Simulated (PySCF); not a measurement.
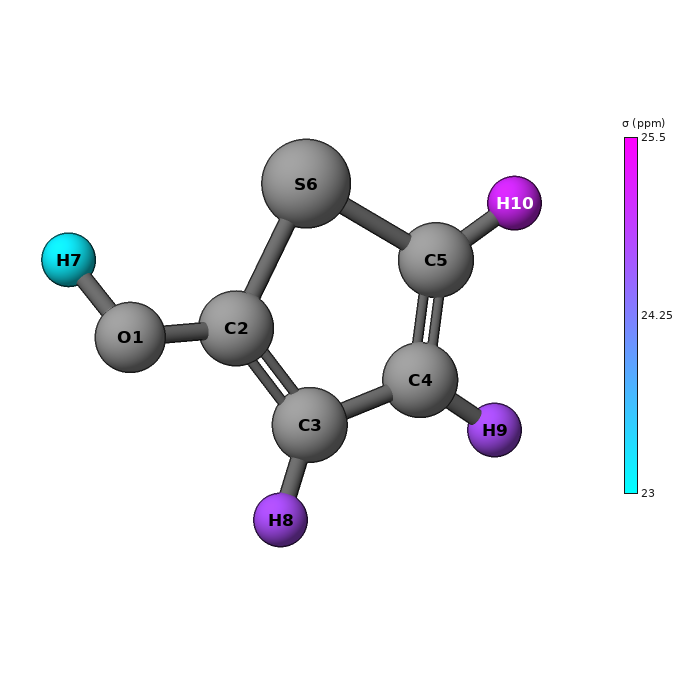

Atoms are coloured by their isotropic NMR shieldings (H only, the others grey). Geometry: a distorted geometry made from a computed GFN2-xTB structure, not a minimum. Method: GIAO PBE0/pcSseg-1 NMR shielding, non-relativistic, gas phase (PySCF 2.14.0).

Question: Which H atom is the most shielded (lowest chemical shift)?

Answer: H10 (25.10 ppm).

Question: Which H atom is the least shielded (highest chemical shift)?

Answer: H7 (23.16 ppm).

Question: How wide is the range of H shifts?

Answer: 1.94 ppm.

Give the isotropic NMR shieldings of the H atoms atom by atom.

```tsv
atom	σ (ppm)
H7	23.16
H8	24.72
H9	24.70
H10	25.10
```

The PBE0/pcSseg-1 NMR shielding run behind this (10 atoms in its input) needed 9.6 s of wall time on one thread (processor not recorded).
